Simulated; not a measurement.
# States layer by layer in Mg/W(110)

The density of states of Mg/W(110), projected onto the atoms of each layer (PBE, 6 × 6 k-points in the plane). Symbols along the top name the layers, the dashed line is the Fermi level. The brightest or darkest 1 % of values share one colour.

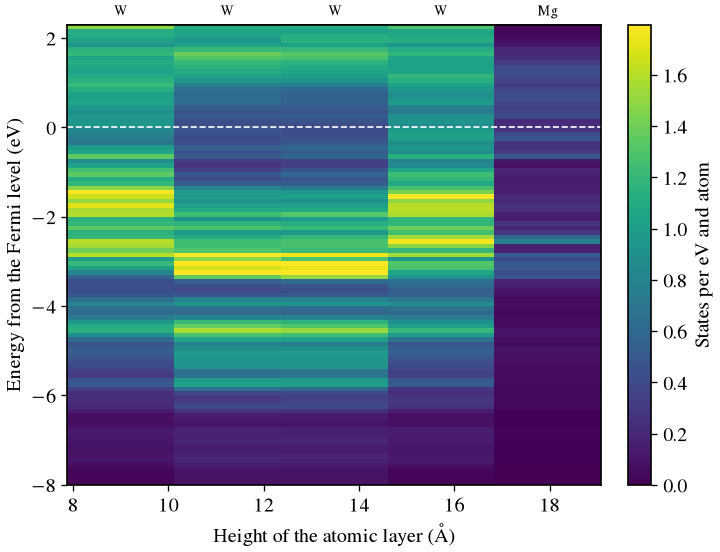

The filled Mg states in this window gather around −2.8 eV: 46 % of them lie within 0.75 eV of it. Within 1 eV of the Fermi level the W layer at 9.0 Å has the most states, 0.99 per eV and atom, and the Mg layer at 18.0 Å (one atom a cell, where full layers have four) the fewest, 0.32. There is one Mg atom to 28.2 Å² of surface. Mg sits on the upper face alone, in hollows; whether it would rather sit elsewhere isn't told here. The lower face is bare. Only some of the empty bands were computed, so the map stops below the last of them and may lack states near its top. Spin–orbit coupling is left out.

Measured cost: 3 min on 4 threads of AMD EPYC 9R14 (Zen 4), shared host (relaxation of atoms and DOS, PBE, MgW16, 17 atoms, k-mesh 6×6×1, cutoff 420 eV).
